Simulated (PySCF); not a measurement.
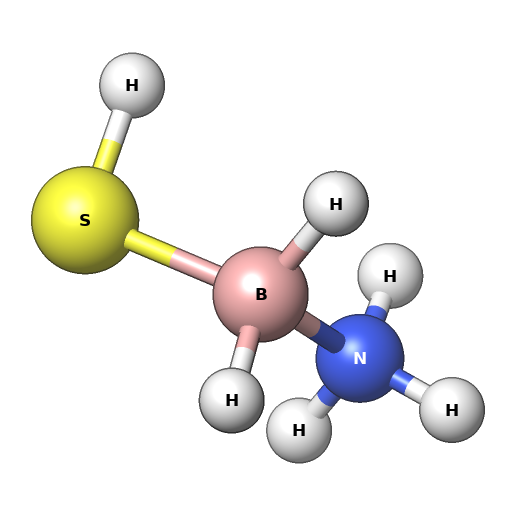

Figure made from data computed with PySCF.

The picture shows a molecular structure as a ball-and-stick model.

### What is the molecular formula?

BH₆NS, 9 atoms: 1 boron, 6 hydrogen, 1 nitrogen and 1 sulfur.

### How many bonds of each kind are drawn?

3 N–H, 2 B–H, 1 B–N, 1 S–H, 1 B–S. Sticks follow a distance rule.

### Give the symmetry (Schoenflies symbol).

C1.

### How many sets of symmetry-equivalent atoms are there?

9: 1 B, 1 N, 1 H, 1 H, 1 H, 1 S, 1 H, 1 H, 1 H.

A run of the PBE0-D4/def2-TZVP calculation behind this (9 atoms in its input) took 2.5 min of wall time on 4 threads of Arm Neoverse V2. The host was shared with other jobs, which can slow a run.
